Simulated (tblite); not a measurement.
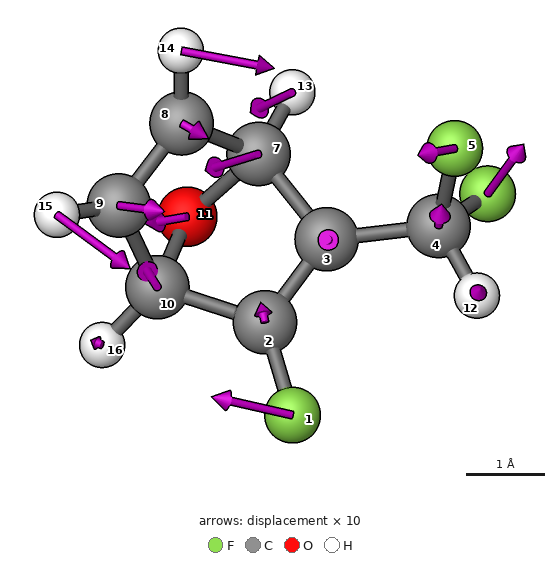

A relaxation of C7H5F3O. The starting structure is drawn; purple arrows show the displacements, 10 times their true length. The two geometries are superimposed by the best rigid fit.

A ball-and-stick model, seen at a tilt.

All numbers below come from GFN2-xTB geometry optimisation, gas phase in tblite. 

**Describe the change and its energy.**

The atom that moves furthest after the best rigid fit is an H atom (0.13 Å). Largest moves by element: H 0.13 Å, C 0.12 Å, F 0.11 Å, O 0.07 Å. Some distances before and after: C–O 1.469 → 1.417 Å, C–C 1.490 → 1.540 Å, C–C 1.503 → 1.531 Å, C–C 1.342 → 1.322 Å. Among the angles between lasting bonds that change: C–C–C 110.9° → 104.4°, C–C–C 109.8° → 105.1°, C–C–O 97.2° → 100.9°. The energy falls by 22.5 kJ/mol in 46 geometry steps.

The GFN2-xTB geometry optimisation behind this (16 atoms in its input) needed 0.3 s (wall time) on 2 threads of Intel Xeon Platinum 8581C, with a peak memory of 0.18 GiB. The host was shared, so the time is rough.
